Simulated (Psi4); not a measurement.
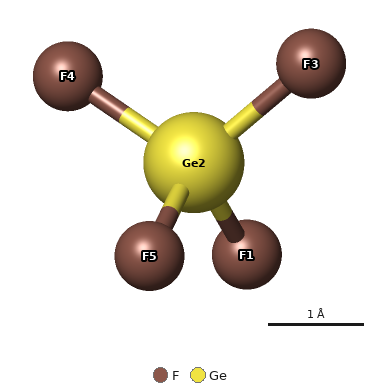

**Figure 1.** The input geometry (ball-and-stick view, seen at a tilt; atoms are numbered from 1 in the order of the input). Sticks mark near contacts. Bond lengths as drawn: F–Ge 1.69 Å.

# Property calculation of GeF4

- system: GeF4, SMILES [F][Ge]([F])([F])[F]
- method: M06-2X/def2-TZVP, RKS (Psi4 1.11)

The geometry comes from this level: PBE0-D4/def2-TZVP.

Input (calc.py):
```python
import psi4

psi4.set_memory(1600000000)
psi4.set_num_threads(1)
psi4.core.set_output_file('f4ge.out', False)

m = psi4.geometry("""
0 1
F     -0.85884273     0.18037436     3.07363954
Ge     0.00000000     0.00000000     0.00000000
F      2.41539124    -2.07032725    -0.31152135
F     -2.48699296    -0.99392035    -1.74484082
F      0.93044445     2.88389214    -1.01727737
units bohr
symmetry c1
""")

psi4.set_options(dict(basis='def2-TZVP', puream=True, scf_type='df', dft_radial_points=99, dft_spherical_points=590))

E, wfn = psi4.energy("m06-2x", return_wfn=True)
psi4.oeprop(wfn, "DIPOLE", "QUADRUPOLE", "MULLIKEN_CHARGES", "LOWDIN_CHARGES", title="M06-2X")
print(f'total energy {E:.8f} hartree = {E * 27.211386:.5f} eV')
```

Launched with:
```bash
python calc.py
```

What the program printed:
```
=> Loading Basis Set <=

    Name: DEF2-TZVP
    Role: ORBITAL
    Keyword: BASIS

         ---------------------------------------------------------
                                   SCF
                              RKS Reference
                        1 Threads,   1525 MiB Core
         ---------------------------------------------------------

  ==> Geometry <==

    Molecular point group: c1
    Full point group: C1

    Geometry (in Bohr), charge = 0, multiplicity = 1:

       Center              X                  Y                   Z               Mass
    ------------   -----------------  -----------------  -----------------  -----------------
         F           -0.858842730000     0.180371964841     3.073639540000    18.998403162730
         GE           0.000000000000    -0.000002395159     0.000000000000    73.921177761000
         F            2.415391240000    -2.070329645159    -0.311521350000    18.998403162730
         F           -2.486992960000    -0.993922745159    -1.744840820000    18.998403162730
         F            0.930444450000     2.883889744841    -1.017277370000    18.998403162730

  Running in c1 symmetry.

  Rotational constants: A =      0.11630  B =      0.11630  C =      0.11629 [cm^-1]
  Rotational constants: A =   3486.59285  B =   3486.50576  C =   3486.34846 [MHz]
  Nuclear repulsion =  453.504144991103203

  Charge       = 0
  Multiplicity = 1
  Electrons    = 68
  Nalpha       = 34
  Nbeta        = 34

  ==> Algorithm <==

  SCF Algorithm Type is DF.
  DIIS enabled.
  MOM disabled.
  Fractional occupation disabled.
  Guess Type is SAD.
  Energy threshold   = 1.00e-06
  Density threshold  = 1.00e-06
  Integral threshold = 1.00e-12

  ==> Primary Basis <==

  Basis Set: DEF2-TZVP
    Blend: DEF2-TZVP
    Number of shells: 60
    Number of basis functions: 172
    Number of Cartesian functions: 199
    Spherical Harmonics?: true
    Max angular momentum: 3

  ==> DFT Potential <==

   => LibXC <=

    Version 7.1.2

   => Composite Functional: M06-2X <=

    Deriv               =              1
    GGA                 =           TRUE
    Meta                =           TRUE

    Exchange Hybrid     =           TRUE
    MP2 Hybrid          =          FALSE

   => Exchange Functionals <=

    1.0000   XC_HYB_MGGA_X_M06_2X

   => Exact (HF) Exchange <=

    0.5400               HF

   => Correlation Functionals <=

    1.0000   XC_MGGA_C_M06_2X

   => LibXC Density Thresholds  <==

    XC_MGGA_C_M06_2X:  1.00E-12
    XC_HYB_MGGA_X_M06_2X:  1.00E-15

   => Molecular Quadrature <=

    Radial Scheme          =       TREUTLER
    Pruning Scheme         =           NONE
    Nuclear Scheme         =       TREUTLER

    Blocking Scheme        =         OCTREE
    BS radius alpha        =              1
    Pruning alpha          =              1
    Radial Points          =             99
    Spherical Points       =            590
    Total Points           =         280550
    Total Blocks           =           2112
    Max Points             =            256
    Max Functions          =            164
    Weights Tolerance      =       1.00E-15

   => Loading Basis Set <=

    Name: (DEF2-TZVP AUX)
    Role: JKFIT
    Keyword: DF_BASIS_SCF

  ==> Integral Setup <==

  DFHelper Memory: AOs need 0.130 GiB; user supplied 0.130 GiB.
  SCF_SUBTYPE=INCORE selected. In-core MEM_DF algorithm will be used.
  Using in-core AOs.

  ==> MemDFJK: Density-Fitted J/K Matrices <==

    J tasked:                   Yes
    K tasked:                   Yes
    wK tasked:                   No
    Memory [MiB]:               133
    Algorithm:                 Core
    Schwarz Cutoff:           1E-12
    Mask sparsity (%):       4.8675
    Fitting Condition:        1E-10

   => Auxiliary Basis Set <=

  Basis Set: (DEF2-TZVP AUX)
    Blend: DEF2-UNIVERSAL-JKFIT
    Number of shells: 160
    Number of basis functions: 574
    Number of Cartesian functions: 743
    Spherical Harmonics?: true
    Max angular momentum: 5

  Cached 33.3% of DFT collocation blocks in 0.730 [GiB].

  Minimum eigenvalue in the overlap matrix is 7.0806966771E-03.
  Reciprocal condition number of the overlap matrix is 1.5882420211E-03.
    Using symmetric orthogonalization.

  ==> Pre-Iterations <==

  SCF Guess: Superposition of Atomic Densities via on-the-fly atomic UHF (no occupation information).

   -------------------------
    Irrep   Nso     Nmo
   -------------------------
     A        172     172
   -------------------------
    Total     172     172
   -------------------------

  ==> Iterations <==

                           Total Energy        Delta E     RMS |[F,P]|

   @DF-RKS iter SAD: -2472.70586507923281   -2.47271e+03   0.00000e+00
   @DF-RKS iter   1: -2475.53076831235239   -2.82490e+00   1.61548e-02 ADIIS/DIIS
   @DF-RKS iter   2: -2475.39281460320126    1.37954e-01   1.88337e-02 ADIIS/DIIS
   @DF-RKS iter   3: -2476.59985715507310   -1.20704e+00   6.72264e-04 ADIIS/DIIS
   @DF-RKS iter   4: -2476.60052698916888   -6.69834e-04   5.86051e-04 ADIIS/DIIS
   @DF-RKS iter   5: -2476.60318984247488   -2.66285e-03   4.68108e-05 DIIS
   @DF-RKS iter   6: -2476.60321177585229   -2.19334e-05   5.17177e-06 DIIS
   @DF-RKS iter   7: -2476.60321239971336   -6.23861e-07   1.54084e-06 DIIS
   @DF-RKS iter   8: -2476.60321243538874   -3.56754e-08   1.89990e-07 DIIS
  Energy and wave function converged.

  ==> Post-Iterations <==

   Electrons on quadrature grid:
      Ntotal   =   67.9999996728 ; deviation = -3.272e-07

    Orbital Energies [Eh]
    ---------------------

    Doubly Occupied:

       1A   -401.153693     2A    -50.655400     3A    -45.180090
       4A    -45.180089     5A    -45.180089     6A    -25.281317
       7A    -25.281312     8A    -25.281309     9A    -25.281296
      10A     -6.630974    11A     -4.795843    12A     -4.795842
      13A     -4.795842    14A     -1.550571    15A     -1.550570
      16A     -1.550570    17A     -1.533959    18A     -1.533959
      19A     -1.387028    20A     -1.343711    21A     -1.343709
      22A     -1.343706    23A     -0.718445    24A     -0.625827
      25A     -0.625824    26A     -0.625820    27A     -0.574248
      28A     -0.574241    29A     -0.560611    30A     -0.560610
      31A     -0.560607    32A     -0.549338    33A     -0.549333
      34A     -0.549330

    Virtual:

      35A     -0.016820    36A      0.091692    37A      0.091701
      38A      0.091706    39A      0.233242    40A      0.260118
      41A      0.260122    42A      0.260124    43A      0.330841
      44A      0.330852    45A      0.401220    46A      0.401228
      47A      0.401232    48A      0.562716    49A      0.587620
      50A      0.587624    51A      0.587627    52A      0.668715
      53A      0.668716    54A      0.668719    55A      0.704425
      56A      0.704429    57A      0.758901    58A      0.758909
      59A      0.758925    60A      0.946082    61A      0.946099
      62A      0.998319    63A      0.998323    64A      0.998328
      65A      1.014456    66A      1.014459    67A      1.014468
      68A      1.024419    69A      1.100109    70A      1.100123
      71A      1.100129    72A      1.288841    73A      1.288859
      74A      1.288897    75A      1.434470    76A      1.962797
      77A      1.962838    78A      1.962843    79A      1.996448
      80A      1.996487    81A      2.125960    82A      2.125974
      83A      2.126037    84A      2.264225    85A      2.264242
      86A      2.264250    87A      2.409706    88A      2.431027
      89A      2.431061    90A      2.537309    91A      2.537346
      92A      2.537357    93A      2.599524    94A      2.599558
      95A      2.599581    96A      2.646942    97A      2.646959
      98A      2.823261    99A      2.823270   100A      2.823286
     101A      3.350432   102A      3.350485   103A      3.350588
     104A      3.369307   105A      3.369370   106A      3.369373
     107A      3.417220   108A      3.425464   109A      3.425537
     110A      3.630014   111A      3.630027   112A      3.630034
     113A      3.914240   114A      4.056280   115A      4.056343
     116A      4.056385   117A      5.005239   118A      5.005283
     119A      5.005376   120A      5.950460   121A      6.838706
     122A      6.838727   123A      6.838806   124A      6.849237
     125A      6.849308   126A      6.874052   127A      6.874099
     128A      6.874129   129A      6.874267   130A      6.874986
     131A      6.875012   132A      6.875047   133A      6.876041
     134A      6.881861   135A      6.881937   136A      6.881976
     137A      6.907597   138A      6.907662   139A      6.907684
     140A      6.914311   141A      6.914337   142A      6.940219
     143A      6.940252   144A      6.940320   145A      6.972337
     146A      6.986294   147A      6.986314   148A      6.986388
     149A      8.231974   150A      8.232027   151A      8.232048
     152A      8.245373   153A      8.245443   154A      8.324948
     155A      8.325005   156A      8.325181   157A      8.554572
     158A      8.554602   159A      8.554646   160A      8.564690
     161A      8.564778   162A      8.564789   163A      8.574924
     164A      8.575009   165A      8.758093   166A      8.894201
     167A      8.894229   168A      8.894239   169A     56.991459
     170A     57.125098   171A     57.125117   172A     57.125161

    Final Occupation by Irrep:
              A
    DOCC [    34 ]
    NA   [    34 ]
    NB   [    34 ]

  @DF-RKS Final Energy: -2476.60321243538874

   => Energetics <=

    Nuclear Repulsion Energy =            453.5041449911032032
    One-Electron Energy =               -4354.8030158512465277
    Two-Electron Energy =                1482.0933240664057848
    DFT Exchange-Correlation Energy =     -57.3976656416511020
    Empirical Dispersion Energy =           0.0000000000000000
    VV10 Nonlocal Energy =                  0.0000000000000000
    Total Energy =                      -2476.6032124353887411

Computation Completed

Properties will be evaluated at   0.000000,   0.000000,   0.000000 [a0]

Properties computed using the SCF density matrix

 Multipole Moments:

 ------------------------------------------------------------------------------------
     Multipole            Electronic (a.u.)      Nuclear  (a.u.)        Total (a.u.)
 ------------------------------------------------------------------------------------

 L = 1.  Multiply by 2.5417464519 to convert [e a0] to [Debye]
 Dipole X            :         -0.0000040            0.0000000           -0.0000040
 Dipole Y            :          0.0000190            0.0000072            0.0000263
 Dipole Z            :          0.0000028            0.0000000            0.0000028
 Magnitude           :                                                    0.0000267

 ------------------------------------------------------------------------------------

	total time  =         21 seconds =       0.35 minutes

Properties will be evaluated at   0.000000,   0.000000,   0.000000 [a0]

Properties computed using the M06-2X density matrix

 Multipole Moments:

 ------------------------------------------------------------------------------------
     Multipole            Electronic (a.u.)      Nuclear  (a.u.)        Total (a.u.)
 ------------------------------------------------------------------------------------

 L = 1.  Multiply by 2.5417464519 to convert [e a0] to [Debye]
 Dipole X            :         -0.0000040            0.0000000           -0.0000040
 Dipole Y            :          0.0000190            0.0000072            0.0000263
 Dipole Z            :          0.0000028            0.0000000            0.0000028
 Magnitude           :                                                    0.0000267

 L = 2.  Multiply by 1.3450342976 to convert [e a0^2] to [Debye ang]
 Quadrupole XX       :       -150.8735583          122.6032788          -28.2702795
 Quadrupole XY       :          0.0036751           -0.0035025            0.0001726
 Quadrupole XZ       :         -0.0061859            0.0060106           -0.0001753
 Quadrupole YY       :       -150.8821034          122.6115123          -28.2705911
 Quadrupole YZ       :          0.0012017           -0.0011566            0.0000451
 Quadrupole ZZ       :       -150.8832921          122.6126548          -28.2706373
 Traceless XX        :          0.0060929           -0.0058698            0.0002231
 Traceless YY        :         -0.0024522            0.0023637           -0.0000885
 Traceless ZZ        :         -0.0036408            0.0035061           -0.0001346

 ------------------------------------------------------------------------------------
  Mulliken Charges: (a.u.)
   Center  Symbol    Alpha    Beta     Spin     Total
       1     F     4.67116  4.67116  0.00000 -0.34233
       2    GE    15.31535 15.31535  0.00000  1.36930
       3     F     4.67117  4.67117  0.00000 -0.34235
       4     F     4.67116  4.67116  0.00000 -0.34232
       5     F     4.67116  4.67116  0.00000 -0.34231

   Total alpha = 34.00000, Total beta = 34.00000, Total charge =  0.00000

  Lowdin Charges: (a.u.)
   Center  Symbol    Alpha    Beta     Spin     Total
       1     F     4.54203  4.54203  0.00000 -0.08405
       2    GE    15.83190 15.83190  0.00000  0.33621
       3     F     4.54203  4.54203  0.00000 -0.08405
       4     F     4.54203  4.54203  0.00000 -0.08405
       5     F     4.54203  4.54203  0.00000 -0.08405

  Total alpha = 34.00000, Total beta = 34.00000, Total charge =  0.00000
```

Standard output:
```
total energy -2476.60321244 hartree = -67391.80598 eV
```

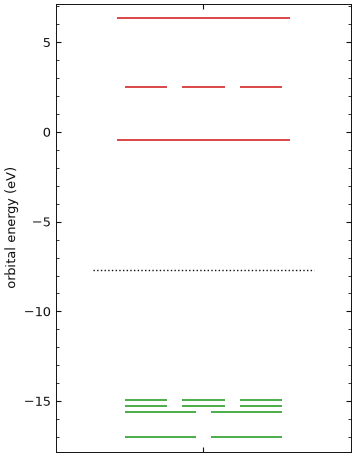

**Figure 2.** Orbital energies near the frontier; the dotted line parts filled from empty levels, and levels within 0.02 eV of each other stand side by side. Highest filled −14.95 eV, lowest empty −0.46 eV, 14.49 eV apart.

Key numbers:

```tsv
quantity	value
outcome	converged
total energy	−2476.603212 hartree
basis functions	172
HOMO	−14.95 eV
LUMO	−0.46 eV
dipole moment	0.00 D
hardware	1 thread of Intel Xeon (Granite Rapids), 12 GiB of memory available, shared host
wall time	23 s
peak memory	1.1 GiB
```
